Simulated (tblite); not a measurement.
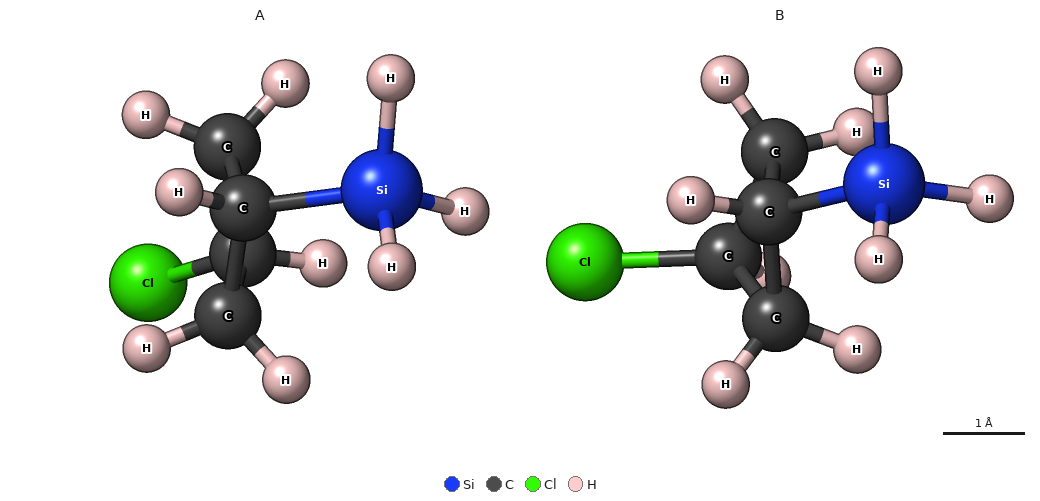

Two geometries of C$_{4}$H$_{9}$ClSi, drawn at one scale. One is the start of a relaxation, the other its converged end. Style: ball-and-stick. Shown from a free direction.

The calculation used tblite, GFN2-xTB geometry optimisation, gas phase. 

### Which of the two is the end point?

Structure A is the relaxed one. Over 77 geometry steps the energy falls by 0.278 eV. The Cl atom moves most after the best rigid fit: 1.41 Å. Largest moves by element: Cl 1.41 Å, H 1.13 Å, C 0.44 Å, Si 0.36 Å. Near-neighbour distances that change, for instance: C–C 1.568 → 1.543 Å, H–Si 1.487 → 1.463 Å, C–C 1.549 → 1.528 Å, C–Cl 1.793 → 1.779 Å. Among the angles between lasting bonds that change: C–C–H 116.5° → 112.2°, C–C–H 115.3° → 112.2°, C–C–H 112.7° → 115.7°. Among other motions, torsion angles change about C–C by about 40°, C–C by about 40°, C–C by about 40°.

Timing: the GFN2-xTB geometry optimisation behind this (15 atoms in its input) took 0.81 s of wall time on one thread of Arm Neoverse N1, with a peak memory of 0.18 GiB. The host was shared with other jobs, which can slow a run.
